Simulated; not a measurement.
**Run report: BSiNH7F, nudged elastic band**

The run: nudged elastic band of BSiNH7F. Method and program: RKS B3LYP-D4/def2-SVP.

One setting was made poor on purpose. It belongs to a series of runs on one base structure; here: band between the two ends.

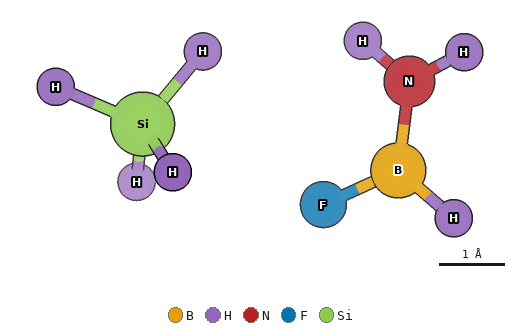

Figure 1. The input geometry (ball-and-stick view, seen on its broad side).

### The input
```yaml
crystal:
  periodic: [false, false, false]
  atoms:
    - { symbol: B, position_ang: [0.083802, -0.786072, -0.37416] }
    - { symbol: H, position_ang: [-0.209762, -1.943221, -0.195582] }
    - { symbol: "N", position_ang: [1.283624, -0.410021, -0.971996] }
    - { symbol: H, position_ang: [1.970885, -1.082776, -1.286346] }
    - { symbol: H, position_ang: [1.541854, 0.560675, -1.115214] }
    - { symbol: F, position_ang: [-0.777762, 0.167007, 0.024893] }
    - { symbol: Si, position_ang: [0.074057, 2.846987, 1.383136] }
    - { symbol: H, position_ang: [0.470041, 4.120495, 2.054353] }
    - { symbol: H, position_ang: [1.072249, 2.557101, 0.312792] }
    - { symbol: H, position_ang: [-1.278373, 3.009475, 0.786033] }
    - { symbol: H, position_ang: [0.081286, 1.748651, 2.386891] }
basis:
  gaussian: { orbitals: def2-SVP }
hamiltonian:
  xc: b3lyp
  dispersion: d4
neb:
  order_check: false
  images: 1
  f_tol: 0.05
  max_iterations: 60
  climbing: false
  final_atoms:
    - { symbol: B, position_ang: [0.70356126, 0.418242, -0.22237786] }
    - { symbol: H, position_ang: [-1.3209472, -0.11252316, 2.31596729] }
    - { symbol: "N", position_ang: [1.53650131, 0.14556943, -1.30762627] }
    - { symbol: H, position_ang: [1.6930426, -0.79954774, -1.6465858] }
    - { symbol: H, position_ang: [2.03354667, 0.86132888, -1.82232697] }
    - { symbol: F, position_ang: [0.09586707, -0.6267015, 0.38021707] }
    - { symbol: Si, position_ang: [0.38458984, 2.30731484, 0.46928726] }
    - { symbol: H, position_ang: [0.83886582, 2.454724, 1.88578553] }
    - { symbol: H, position_ang: [1.13880907, 3.30237463, -0.35850148] }
    - { symbol: H, position_ang: [-1.06378549, 2.67309451, 0.41443313] }
    - { symbol: H, position_ang: [-1.72814996, 0.16442512, 2.8965281] }
  initial_path:
    images:
      - { positions_ang: [[0.083802, -0.786072, -0.37416], [-0.209762, -1.943221, -0.195582], [1.283624, -0.410021, -0.971996], [1.970885, -1.082776, -1.286346], [1.541854, 0.560675, -1.115214], [-0.777762, 0.167007, 0.024893], [0.074057, 2.846987, 1.383136], [0.470041, 4.120495, 2.054353], [1.072249, 2.557101, 0.312792], [-1.278373, 3.009475, 0.786033], [0.081286, 1.748651, 2.386891]] }
      - { positions_ang: [[-0.01161603, 0.00269515, 0.0073522], [0.00071793, 0.00919893, 1.54728907], [1.32437146, -0.01356972, -0.77831133], [1.78006519, -0.93699808, -1.02987146], [1.78236079, 0.89873518, -1.06404399], [-1.15991218, 0.01097165, -0.64351266], [0.11542882, 2.13739699, 0.70684801], [0.70281655, 2.17837933, 2.04282527], [0.94986645, 2.90332953, -0.21450754], [-1.22364173, 2.71781541, 0.74662309], [0.05144375, 0.88034665, 1.68410935]] }
      - { positions_ang: [[0.70356126, 0.418242, -0.22237786], [-1.3209472, -0.11252316, 2.31596729], [1.53650131, 0.14556943, -1.30762627], [1.6930426, -0.79954774, -1.6465858], [2.03354667, 0.86132888, -1.82232697], [0.09586707, -0.6267015, 0.38021707], [0.38458984, 2.30731484, 0.46928726], [0.83886582, 2.454724, 1.88578553], [1.13880907, 3.30237463, -0.35850148], [-1.06378549, 2.67309451, 0.41443313], [-1.72814996, 0.16442512, 2.8965281]] }
```

Launched with:
```bash
dft run input.yaml --threads 2 --pin off --max-ram 3072MiB --backend cpu --events-out ev --progress --plain --runs-dir out
```

### What the program printed
```
Engine: dft, x86_64-unknown-linux-gnu
Functional definition: B3LYP
  parameter a0 = 0.2
  parameter ax = 0.72
  parameter ac = 0.81
  exchange = (1 - a0 - ax)*slater_x + ax*b88_x + a0*exact_x
  correlation = (1 - ac)*vwn_rpa_c + ac*lyp_c
1026 factors; integrals over basis functions are off by at most 4.4e-4 eV
mean field evaluation 1: about -12866.1583 eV, gradient 5.4e1 eV
mean field evaluation 2: about -12860.3082 eV, gradient 7.4e1 eV
mean field evaluation 4: about -12871.7631 eV, gradient 3.6e0 eV
mean field evaluation 8: about -12871.8139 eV, gradient 3.7e-2 eV
mean field -12871.81389035 eV, -473.0304356414 hartree, gradient 5.7e-6 eV, S^2 0.000000; 0 other end points of the search recorded, 0 dependent functions left out
the calculation of the forces begins
reference -12871.81417150 eV, -473.0304459735 hartree; 21, 21 occupied and 74, 74 virtual orbitals, 1026 factors
1028 factors; integrals over basis functions are off by at most 4.0e-4 eV
mean field evaluation 16: about -12865.5163 eV, gradient 5.4e1 eV
mean field -12871.25212321 eV, -473.0097910798 hartree, gradient 9.5e-6 eV, S^2 0.000000; 0 other end points of the search recorded, 0 dependent functions left out
[... from here on the field's lines of each further geometry are left out, up to the last ...]
NEB iter   1: max|band force component| = 4.122e0 eV/Å  barrier→ = 5.8066 eV  barrier← = 5.2856 eV  Δτ_max = 0.2000 Å  (78 SCF iters)
NEB iter   2: max|band force component| = 2.971e0 eV/Å  barrier→ = 4.0612 eV  barrier← = 3.5403 eV  Δτ_max = 0.2000 Å  (29 SCF iters)
NEB iter   3: max|band force component| = 2.054e0 eV/Å  barrier→ = 3.1650 eV  barrier← = 2.6441 eV  Δτ_max = 0.2000 Å  (28 SCF iters)
NEB iter   4: max|band force component| = 1.656e0 eV/Å  barrier→ = 2.6853 eV  barrier← = 2.1643 eV  Δτ_max = 0.0986 Å  (33 SCF iters)
NEB iter   5: max|band force component| = 1.270e0 eV/Å  barrier→ = 2.4952 eV  barrier← = 1.9743 eV  Δτ_max = 0.0974 Å  (27 SCF iters)
NEB iter   6: max|band force component| = 9.689e-1 eV/Å  barrier→ = 2.4252 eV  barrier← = 1.9043 eV  Δτ_max = 0.0964 Å  (29 SCF iters)
NEB iter   7: max|band force component| = 8.330e-1 eV/Å  barrier→ = 2.2814 eV  barrier← = 1.7604 eV  Δτ_max = 0.0983 Å  (28 SCF iters)
NEB iter   8: max|band force component| = 1.049e0 eV/Å  barrier→ = 2.1195 eV  barrier← = 1.5985 eV  Δτ_max = 0.0992 Å  (27 SCF iters)
NEB iter   9: max|band force component| = 9.797e-1 eV/Å  barrier→ = 1.9801 eV  barrier← = 1.4591 eV  Δτ_max = 0.0999 Å  (26 SCF iters)
NEB iter  10: max|band force component| = 1.176e0 eV/Å  barrier→ = 1.8104 eV  barrier← = 1.2895 eV  Δτ_max = 0.0396 Å  (29 SCF iters)
NEB iter  11: max|band force component| = 7.148e-1 eV/Å  barrier→ = 1.7542 eV  barrier← = 1.2333 eV  Δτ_max = 0.0499 Å  (29 SCF iters)
NEB iter  12: max|band force component| = 3.471e-1 eV/Å  barrier→ = 1.6686 eV  barrier← = 1.1477 eV  Δτ_max = 0.0993 Å  (27 SCF iters)
NEB iter  13: max|band force component| = 3.891e-1 eV/Å  barrier→ = 1.5265 eV  barrier← = 1.0055 eV  Δτ_max = 0.0991 Å  (29 SCF iters)
NEB iter  14: max|band force component| = 3.938e-1 eV/Å  barrier→ = 1.3838 eV  barrier← = 0.8628 eV  Δτ_max = 0.0991 Å  (29 SCF iters)
NEB iter  15: max|band force component| = 3.726e-1 eV/Å  barrier→ = 1.2531 eV  barrier← = 0.7321 eV  Δτ_max = 0.0978 Å  (28 SCF iters)
NEB iter  16: max|band force component| = 2.803e-1 eV/Å  barrier→ = 1.1001 eV  barrier← = 0.5792 eV  Δτ_max = 0.0977 Å  (28 SCF iters)
NEB iter  17: max|band force component| = 2.603e-1 eV/Å  barrier→ = 0.9720 eV  barrier← = 0.4511 eV  Δτ_max = 0.0987 Å  (26 SCF iters)
NEB iter  18: max|band force component| = 2.577e-1 eV/Å  barrier→ = 0.8473 eV  barrier← = 0.3264 eV  Δτ_max = 0.0985 Å  (29 SCF iters)
NEB iter  19: max|band force component| = 3.095e-1 eV/Å  barrier→ = 0.7332 eV  barrier← = 0.2123 eV  Δτ_max = 0.0993 Å  (27 SCF iters)
NEB iter  20: max|band force component| = 2.787e-1 eV/Å  barrier→ = 0.6615 eV  barrier← = 0.1405 eV  Δτ_max = 0.0994 Å  (29 SCF iters)
NEB iter  21: max|band force component| = 3.218e-1 eV/Å  barrier→ = 0.6523 eV  barrier← = 0.1313 eV  Δτ_max = 0.0495 Å  (27 SCF iters)
NEB iter  22: max|band force component| = 2.729e-1 eV/Å  barrier→ = 0.6567 eV  barrier← = 0.1357 eV  Δτ_max = 0.0501 Å  (29 SCF iters)
NEB iter  23: max|band force component| = 1.757e-1 eV/Å  barrier→ = 0.6660 eV  barrier← = 0.1450 eV  Δτ_max = 0.0495 Å  (29 SCF iters)
NEB iter  24: max|band force component| = 1.517e-1 eV/Å  barrier→ = 0.6764 eV  barrier← = 0.1554 eV  Δτ_max = 0.0983 Å  (29 SCF iters)
NEB iter  25: max|band force component| = 2.047e-1 eV/Å  barrier→ = 0.6838 eV  barrier← = 0.1629 eV  Δτ_max = 0.0265 Å  (29 SCF iters)
NEB iter  26: max|band force component| = 2.351e-1 eV/Å  barrier→ = 0.6904 eV  barrier← = 0.1695 eV  Δτ_max = 0.0080 Å  (29 SCF iters)
NEB iter  27: max|band force component| = 2.419e-1 eV/Å  barrier→ = 0.6914 eV  barrier← = 0.1705 eV  Δτ_max = 0.0040 Å  (21 SCF iters)
NEB iter  28: max|band force component| = 2.407e-1 eV/Å  barrier→ = 0.6851 eV  barrier← = 0.1642 eV  Δτ_max = 0.0040 Å  (19 SCF iters)
NEB iter  29: max|band force component| = 2.283e-1 eV/Å  barrier→ = 0.6800 eV  barrier← = 0.1590 eV  Δτ_max = 0.0040 Å  (21 SCF iters)
NEB iter  30: max|band force component| = 1.726e-1 eV/Å  barrier→ = 0.6790 eV  barrier← = 0.1580 eV  Δτ_max = 0.0080 Å  (23 SCF iters)
NEB iter  31: max|band force component| = 8.665e-2 eV/Å  barrier→ = 0.6760 eV  barrier← = 0.1550 eV  Δτ_max = 0.0160 Å  (23 SCF iters)
NEB iter  32: max|band force component| = 8.309e-2 eV/Å  barrier→ = 0.6766 eV  barrier← = 0.1556 eV  Δτ_max = 0.0319 Å  (30 SCF iters)
NEB iter  33: max|band force component| = 6.650e-2 eV/Å  barrier→ = 0.6792 eV  barrier← = 0.1583 eV  Δτ_max = 0.0634 Å  (29 SCF iters)
NEB iter  34: max|band force component| = 5.375e-2 eV/Å  barrier→ = 0.6931 eV  barrier← = 0.1721 eV  Δτ_max = 0.0029 Å  (28 SCF iters)
the calculation of the forces begins
reference -12871.07091467 eV, -473.0031317890 hartree; 21, 21 occupied and 74, 74 virtual orbitals, 1026 factors
1026 factors; integrals over basis functions are off by at most 5.3e-4 eV
mean field evaluation 288: about -12871.0705 eV, gradient 2.9e-1 eV
mean field -12871.07065202 eV, -473.0031221367 hartree, gradient 1.1e-5 eV, S^2 0.000000; 1 other end points of the search recorded, 0 dependent functions left out
the calculation of the forces begins
reference -12871.07091467 eV, -473.0031317890 hartree; 21, 21 occupied and 74, 74 virtual orbitals, 1026 factors
NEB iter  35: max|band force component| = 3.504e-2 eV/Å  barrier→ = 0.6952 eV  barrier← = 0.1742 eV  Δτ_max = 0.0000 Å  (46 SCF iters)
```

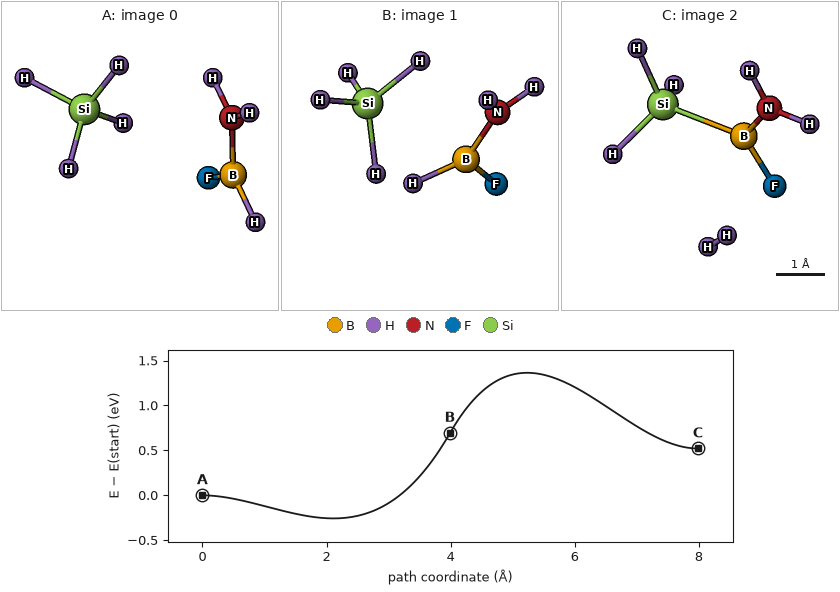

Figure 2. Images of the last band (counted from 0; ball-and-stick, seen at a tilt) above the energy along the path; the line is a cubic interpolation that uses the forces. The highest image is number 1, 0.695 eV above the start and 0.174 eV above the end; the end lies 0.521 eV above the start. The path is 7.98 Å long. The band converged in 35 iterations.

```
Total energy: -12871.34703434 eV, -473.0132789997 hartree
Atom 0 at     0.348846    -0.220473    -0.051879 Å, force    -0.211581    -0.418627     0.067781 eV/Å
Atom 1 at     0.203638    -0.227863     1.176767 Å, force     1.008581    -0.385830    -0.673496 eV/Å
Atom 2 at     1.493453    -0.155964    -0.865093 Å, force    -0.091008    -0.127063     0.186793 eV/Å
Atom 3 at     2.422501    -0.417368    -0.592763 Å, force     0.404872     0.143736     0.487583 eV/Å
Atom 4 at     1.475660     0.141206    -1.835850 Å, force    -0.373563    -0.259692    -0.007600 eV/Å
Atom 5 at    -0.838398    -0.269787    -0.661258 Å, force    -0.366055     0.226161    -0.433618 eV/Å
Atom 6 at    -0.171983     2.357126     1.155969 Å, force    -0.361487     0.106758     0.342563 eV/Å
Atom 7 at     0.821135     2.186536     2.256543 Å, force    -0.092822     0.208897     0.106529 eV/Å
Atom 8 at     0.659504     2.335924    -0.094815 Å, force    -0.439051    -0.440855     0.083487 eV/Å
Atom 9 at    -0.795418     3.694833     1.078194 Å, force    -0.071056     0.366976     0.320465 eV/Å
Atom 10 at    -1.307036     1.364131     1.438986 Å, force     0.593169     0.579539    -0.480487 eV/Å
Dipole moment:     0.492957    -0.064134    -0.192011 e Å
this run last wrote the band of iteration 35 to [file]
```

### The last band as extended XYZ (Å, eV, eV/Å)
```
11
Properties=species:S:1:pos:R:3:forces:R:3 image=0 energy=-12872.04196
B     0.0838   -0.7861   -0.3742    0.0055  -0.0096   0.0022
H    -0.2098   -1.9432   -0.1956    0.0015   0.0151  -0.0058
N     1.2836   -0.4100   -0.9720   -0.0140  -0.0055   0.0062
H     1.9709   -1.0828   -1.2863    0.0008   0.0114  -0.0008
H     1.5419    0.5607   -1.1152    0.0069  -0.0080  -0.0035
F    -0.7778    0.1670    0.0249   -0.0008  -0.0035   0.0022
Si    0.0741    2.8470    1.3831    0.0004   0.0024   0.0028
H     0.4700    4.1205    2.0544    0.0001  -0.0004  -0.0027
H     1.0722    2.5571    0.3128   -0.0008  -0.0008   0.0012
H    -1.2784    3.0095    0.7860    0.0011  -0.0013  -0.0010
H     0.0813    1.7487    2.3869   -0.0007   0.0002  -0.0009
11
Properties=species:S:1:pos:R:3:forces:R:3 image=1 energy=-12871.34677
B     0.3488   -0.2205   -0.0519   -0.2116  -0.4186   0.0678
H     0.2036   -0.2279    1.1768    1.0086  -0.3858  -0.6735
N     1.4935   -0.1560   -0.8651   -0.0910  -0.1271   0.1868
H     2.4225   -0.4174   -0.5928    0.4049   0.1437   0.4876
H     1.4757    0.1412   -1.8358   -0.3736  -0.2597  -0.0076
F    -0.8384   -0.2698   -0.6613   -0.3661   0.2262  -0.4336
Si   -0.1720    2.3571    1.1560   -0.3615   0.1068   0.3426
H     0.8211    2.1865    2.2565   -0.0928   0.2089   0.1065
H     0.6595    2.3359   -0.0948   -0.4391  -0.4409   0.0835
H    -0.7954    3.6948    1.0782   -0.0711   0.3670   0.3205
H    -1.3070    1.3641    1.4390    0.5932   0.5795  -0.4805
11
Properties=species:S:1:pos:R:3:forces:R:3 image=2 energy=-12871.52100
B     0.7036    0.4182   -0.2224   -0.0036  -0.0025   0.0072
H    -1.3209   -0.1125    2.3160   -0.0079   0.0054   0.0116
N     1.5365    0.1456   -1.3076   -0.0016  -0.0035   0.0010
H     1.6930   -0.7995   -1.6466    0.0016   0.0030  -0.0028
H     2.0335    0.8613   -1.8223   -0.0039  -0.0025   0.0045
F     0.0959   -0.6267    0.3802    0.0054   0.0048  -0.0056
Si    0.3846    2.3073    0.4693   -0.0008   0.0037  -0.0063
H     0.8389    2.4547    1.8858   -0.0008  -0.0010  -0.0024
H     1.1388    3.3024   -0.3585   -0.0005  -0.0004   0.0041
H    -1.0638    2.6731    0.4144    0.0039  -0.0023   0.0007
H    -1.7282    0.1644    2.8965    0.0083  -0.0048  -0.0118
```

### Results in brief

- outcome: converged
- highest image above the start: 0.695 eV
- highest image above the end: 0.174 eV
- hardware: 2 threads of Intel Xeon (Granite Rapids), 32 GiB of memory available, shared host
- wall time: 41 s (CPU time 78 s)
- peak memory: 0.2 GiB

### Remarks

A deliberately poor setting: few images. Whether the highest image is a saddle point, and of what order, was not checked.
